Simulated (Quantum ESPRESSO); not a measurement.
# 1T-SnSe₂, 1 layer: electron bands

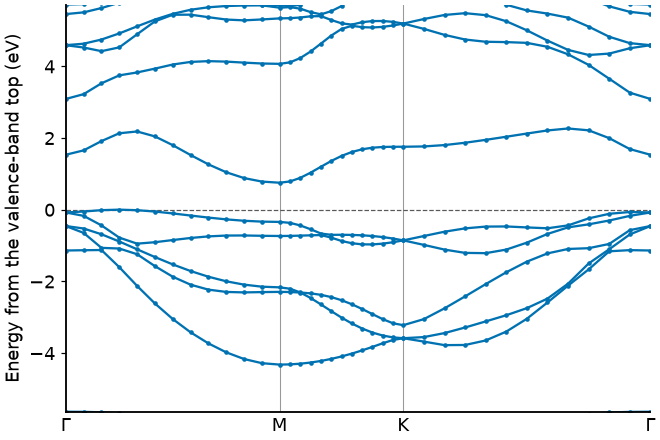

1T-SnSe₂, 1 layer; a = 3.844 Å in the plane. The bands below were calculated in Quantum ESPRESSO with the PBE functional. Dots are the computed points. Zero is the top of the valence band.

Along this path the valence-band top lies between Γ and M (about 25 % of the way from Γ) and the conduction-band bottom at M. The gap between them is 0.75 eV and indirect; the smallest vertical gap is 1.09 eV, at M. The top valence bands (5 of them) reach down to −4.3 eV. Spin–orbit coupling is left out.

Measured cost of this study's runs, whether or not they are used above (Quantum ESPRESSO's pw.x, PBE, SnSe2, 3 atoms, cutoff 40 Ry), all on 4 MPI ranks of Arm Neoverse V1, shared host:

| run | k-mesh | wall time |
| --- | --- | --- |
| SCF | 12×12×1 | 19 s |
| bands at fixed density | – | 33 s |

Each time is that of one step. Some steps read the files of earlier runs, which need not all be listed here.

[This study's Quantum ESPRESSO runs used version 7.5.]
